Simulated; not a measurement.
A series of calculations on CH$_{5}$S$_{2}$Si

### Relaxation

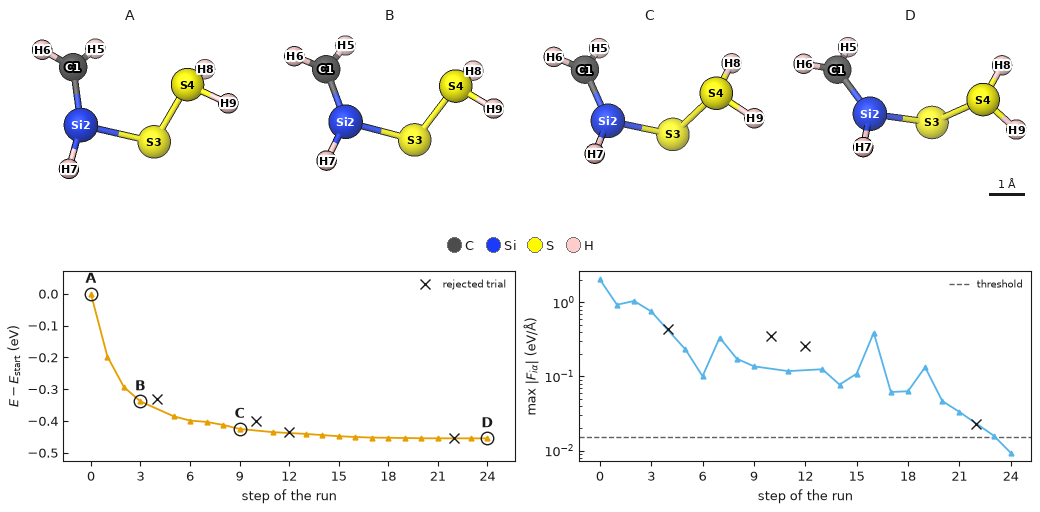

Frames of a relaxation of CH5S2Si (charge +1), marked on the history of the run. A ball-and-stick model, seen from a free direction.

The run was meant to prepare an end point of a later path (torsion) calculation, from a guessed geometry; whether the relaxed structure still is that end point isn't judged here.

Computed with RKS BHLYP-D4/6-31G* in the program.

The input:
```yaml
crystal:
  periodic: [false, false, false]
  atoms:
    - { symbol: C, position_ang: [0.01692, 1.73149, 0.34611] }
    - { symbol: Si, position_ang: [1.2377, 0.86997, -0.56196] }
    - { symbol: S, position_ang: [0.89758, -1.36485, -0.12078] }
    - { symbol: S, position_ang: [-1.14087, -1.44714, -0.111] }
    - { symbol: H, position_ang: [-0.52567, 1.27262, 1.16155] }
    - { symbol: H, position_ang: [-0.08871, 2.80221, 0.28026] }
    - { symbol: H, position_ang: [2.30524, 0.73242, -1.52508] }
    - { symbol: H, position_ang: [-1.38562, -1.89881, 1.15496] }
    - { symbol: H, position_ang: [-1.31656, -2.6979, -0.62405] }
total_charge: 1
basis:
  gaussian: { orbitals: "6-31G*" }
hamiltonian:
  xc: { name: BHLYP }
  dispersion: d4
relax:
  f_tol: 0.015
  max_steps: 40
output:
  orbitals: {}
```

Command:
```bash
dft run input.yaml --threads 1 --pin off --max-ram 2048MiB --backend cpu --events-out ev --progress --plain --runs-dir out
```

**What happens along the run?**

The largest moves after the best rigid fit, 0.91 Å, are those of H7 and H8. Largest moves by element: H 0.91 Å, S 0.76 Å, C 0.52 Å, Si 0.42 Å. Near-neighbour distances that change, for instance: Si2–S3 2.303 → 2.161 Å, S3–S4 2.040 → 2.138 Å, C1–Si2 1.748 → 1.697 Å, S4–H8 1.366 → 1.341 Å. Bond angles that change, for instance: C1–Si2–H7 155.4° → 131.8°, S3–Si2–H7 98.3° → 114.4°, C1–Si2–S3 106.0° → 113.8°. Among other motions, groups turn about Si2–S3 by about 65°. After 20 accepted moves (24 points after the start) the energy has fallen by 0.454 eV. The largest force component goes from 2 to 0.0093 eV/Å. The line search rejected the trial steps at points 4, 10, 12, 22 of the run, counted from 0. From step 0 to 3: H atoms move most (0.31 Å), energy −0.338 eV. From step 3 to 9: H7 moves most (0.49 Å), energy −0.087 eV. From step 9 to 24: H8 moves most (0.41 Å), energy −0.030 eV.

### Relaxation

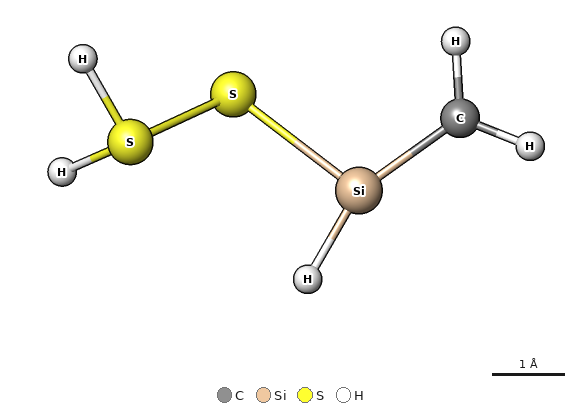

Starting structure of CH$_{5}$S$_{2}$Si (charge +1). Style: ball-and-stick. Shown face on.

The run was meant to prepare an end point of a later path (torsion) calculation, from a guessed geometry; whether the relaxed structure still is that end point isn't judged here.

All numbers below come from RKS BHLYP-D4/6-31G*.

Input
```yaml
crystal:
  periodic: [false, false, false]
  atoms:
    - { symbol: C, position_ang: [0.01692, 1.73149, 0.34611] }
    - { symbol: Si, position_ang: [1.2377, 0.86997, -0.56196] }
    - { symbol: S, position_ang: [0.89758, -1.36485, -0.12078] }
    - { symbol: S, position_ang: [2.82299, -2.02532, 0.01607] }
    - { symbol: H, position_ang: [-0.52567, 1.27262, 1.16155] }
    - { symbol: H, position_ang: [-0.08871, 2.80221, 0.28026] }
    - { symbol: H, position_ang: [2.30524, 0.73242, -1.52508] }
    - { symbol: H, position_ang: [2.85601, -2.96488, -0.97525] }
    - { symbol: H, position_ang: [2.6616, -2.98938, 0.96635] }
total_charge: 1
basis:
  gaussian: { orbitals: "6-31G*" }
hamiltonian:
  xc: { name: BHLYP }
  dispersion: d4
relax:
  f_tol: 0.015
  max_steps: 40
```

Command:
```bash
dft run input.yaml --threads 1 --pin off --max-ram 2048MiB --backend cpu --events-out ev --progress --plain --runs-dir out
```

Q: Predict the outcome.

A: The largest move after the best rigid fit is that of H7, 0.66 Å. Largest moves by element: H 0.66 Å, S 0.55 Å, C 0.27 Å, Si 0.22 Å. Some distances before and after: Si2–S3 2.303 → 2.160 Å, S3–S4 2.040 → 2.139 Å, C1–Si2 1.748 → 1.697 Å, S4–H8 1.366 → 1.341 Å. Among the angles between lasting bonds that change: C1–Si2–H7 155.4° → 131.8°, S3–Si2–H7 98.3° → 114.6°, C1–Si2–S3 106.0° → 113.6°. Among other motions, groups turn about Si2–S3 by about 30°, S3–S4 by about 25°. The energy falls by 47.2 kJ/mol in 8 geometry steps. The largest force component goes from 1.9 to 0.014 eV/Å.

The structure at the end:

```xyz
9

C     0.2183    1.5815    0.4542
Si    1.1313    0.7736   -0.7258
S     0.9045   -1.3735   -0.6756
S     2.7826   -2.0451    0.0958
H    -0.3603    1.0549    1.1954
H     0.1351    2.6574    0.4690
H     2.0087    1.2666   -1.7802
H     2.9688   -3.1478   -0.6440
H     2.3947   -2.7033    1.1984
```

After the run, drawn alike:

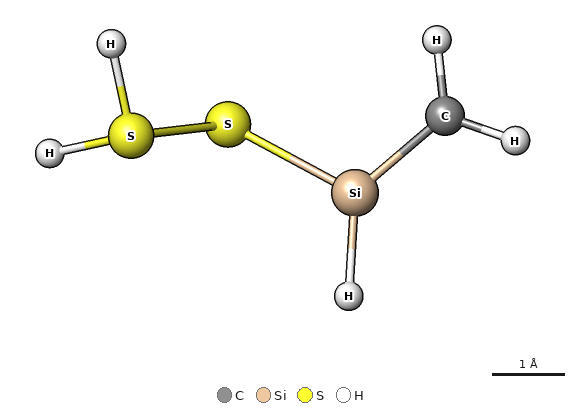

### Path

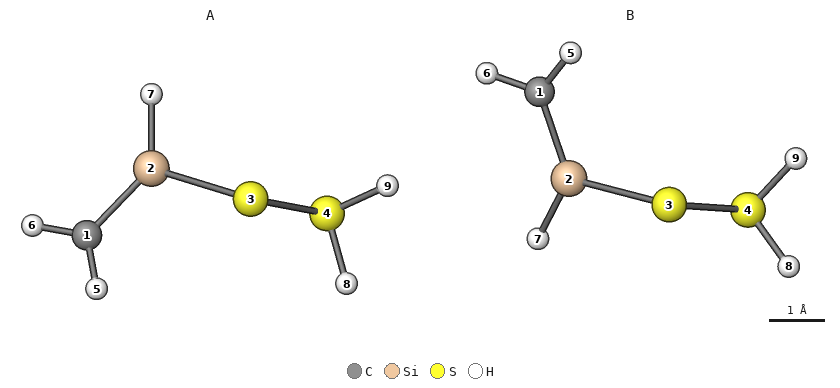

The two relaxed end points of a path for CH5S2Si (charge +1). A ball-and-stick model, seen face on.

These are results of RKS BHLYP-D4/6-31G*, not measurements.

Input file:
```yaml
crystal:
  periodic: [false, false, false]
  atoms:
    - { symbol: C, position_ang: [0.375018, 2.078826, 0.53175] }
    - { symbol: Si, position_ang: [0.843956, 0.769096, -0.440083] }
    - { symbol: S, position_ang: [0.607342, -1.155502, 0.51454] }
    - { symbol: S, position_ang: [-1.079229, -1.991087, -0.498696] }
    - { symbol: H, position_ang: [-0.053817, 1.944459, 1.511415] }
    - { symbol: H, position_ang: [0.547027, 3.100792, 0.230404] }
    - { symbol: H, position_ang: [1.393647, 0.708657, -1.788079] }
    - { symbol: H, position_ang: [-1.933189, -2.180405, 0.518358] }
    - { symbol: H, position_ang: [-0.700746, -3.274827, -0.579597] }
total_charge: 1
basis:
  gaussian: { orbitals: "6-31G*" }
hamiltonian:
  xc: { name: BHLYP }
  dispersion: d4
neb:
  order_check: false
  images: 7
  f_tol: 0.03
  max_iterations: 43
  initial_path: idpp
  final_atoms:
    - { symbol: C, position_ang: [0.65115587, 1.9733213, 0.67011823] }
    - { symbol: Si, position_ang: [0.40733049, 0.94443097, -0.65685843] }
    - { symbol: S, position_ang: [-1.26907144, -0.39561192, -0.41622668] }
    - { symbol: S, position_ang: [-0.33600525, -2.2981912, -0.12771308] }
    - { symbol: H, position_ang: [0.06016244, 1.90446384, 1.56871157] }
    - { symbol: H, position_ang: [1.37034638, 2.77746734, 0.63991715] }
    - { symbol: H, position_ang: [1.10035565, 0.826114, -1.93364413] }
    - { symbol: H, position_ang: [-1.17078328, -3.08584762, -0.82089406] }
    - { symbol: H, position_ang: [-0.81348186, -2.64613771, 1.07660142] }
```

Launched with:
```bash
dft run input.yaml --threads 1 --pin off --max-ram 2048MiB --backend cpu --events-out ev --progress --plain --runs-dir out
```

### What barrier does the band find between them, and by what path?

The two ends have the same energy, and the highest point, image 4, lies 3.67 kcal/mol above the start. The motion is a rotation about the Si2–S3 bond by about 145°. No bond forms or breaks between the ends. Among the angles between lasting bonds that change up to the highest image: S3–Si2–H7 114.4° → 108.7°, C1–Si2–H7 131.8° → 135.0°. The band is converged. At the top, the vibrational analysis gives one imaginary mode (97i cm⁻¹), as a transition state must have.

Energies of the converged images:

```json
{"image": "0", "path (Å)": "0.00", "E (kcal/mol)": "0.00"}
{"image": "1", "path (Å)": "0.61", "E (kcal/mol)": "0.35"}
{"image": "2", "path (Å)": "1.22", "E (kcal/mol)": "1.45"}
{"image": "3", "path (Å)": "1.83", "E (kcal/mol)": "2.90"}
{"image": "4", "path (Å)": "2.44", "E (kcal/mol)": "3.67"}
{"image": "5", "path (Å)": "3.05", "E (kcal/mol)": "2.92"}
{"image": "6", "path (Å)": "3.65", "E (kcal/mol)": "1.48"}
{"image": "7", "path (Å)": "4.25", "E (kcal/mol)": "0.37"}
{"image": "8", "path (Å)": "4.86", "E (kcal/mol)": "0.00"}
```

The geometry at the top of the path:

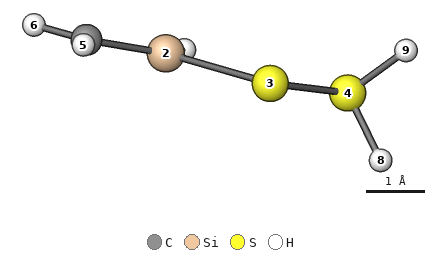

Wall time of the runs: BHLYP-D4/6-31G* relaxation (2 runs, 9 atoms), 78 s to 3.6 min each; BHLYP-D4/6-31G* vibrational analysis, 5.3 min; BHLYP-D4/6-31G* path search (9 atoms), 12 min. They ran on one thread of Intel Xeon at 2.5 GHz (Skylake/Cascade Lake). This isn't a like-for-like benchmark. The hosts were shared, so the times are rough. The program was a development build.
